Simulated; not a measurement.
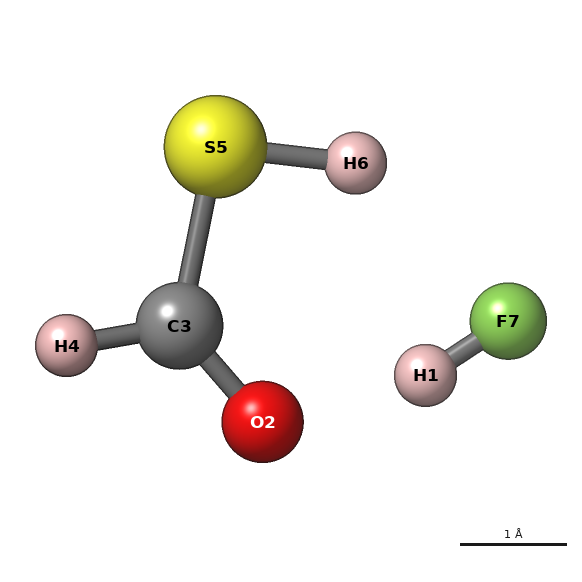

Computed geometry: PBE0-D4/def2-TZVP optimisation.

Which hydrogen bonds does the structure hold? Count O, N, F, S and Cl donors.

```csv
D–H···A,D–H (Å),H···A (Å),angle (°),kind
F7–H1···O2,0.95,1.63,163,intermolecular
S5–H6···F7,1.35,2.09,141,intermolecular
```

The PBE0-D4/def2-TZVP run behind this (7 atoms in its input) took 12 s (wall time) on 2 threads of AMD EPYC 9R45. The host was shared with other jobs. The program was a development build.
